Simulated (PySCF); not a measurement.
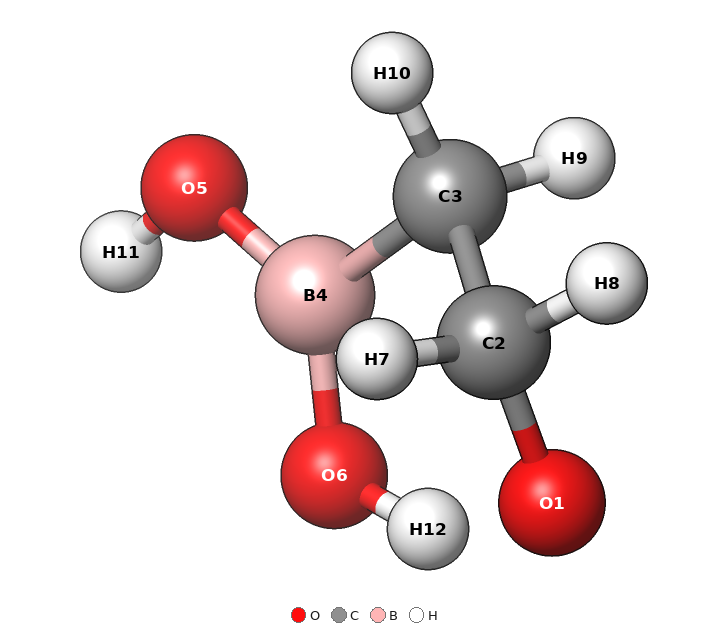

State: neutral, doublet. The geometry was computed by an optimisation with GFN2-xTB. No frequency run is at hand to confirm it as a minimum. Level of theory: UKS B3LYP, pcH-1 on B C H O, non-relativistic (PySCF 2.14.0). The run warned: orbitally degenerate or nearly so: second-order g, spin-orbit hyperfine and D do not apply. Fermi-contact and spin-dipolar terms alone, no spin-orbit part.

**Which nucleus has the largest dipolar (anisotropic) hyperfine coupling?**

17O at O1: principal values −227.2, 113.6, 113.6 MHz.

List the isotropic and dipolar parts for the nuclei with the largest dipolar parts, one of each equivalent set.

```csv
atom,isotope,a_iso (MHz),dipolar part (MHz)
O1,17O,−47.5,"−227.2, 113.6, 113.6"
H12,1H,−31.3,"−26.9, −20.0, 46.9"
O6,17O,0.8,"−26.9, 12.9, 14.0"
H8,1H,361.6,"−9.2, −4.7, 13.9"
H7,1H,134.5,"−7.5, −3.9, 11.4"
C2,13C,−42.9,"−8.9, 0.7, 8.1"
C3,13C,−3.7,"−5.3, −3.6, 8.8"
H9,1H,10.6,"−3.3, −2.8, 6.1"
```

The geometry is semi-empirical. Around B such bond lengths and angles can be off by a tenth of an ångström or more and by several degrees, and values that hang on the shape move with them.

Time and hardware: the PySCF run behind this (12 atoms in its input) needed 29 s (wall time) on one thread of Arm Neoverse V2, with a peak memory of 0.85 GiB. The host was shared, so the time is rough.
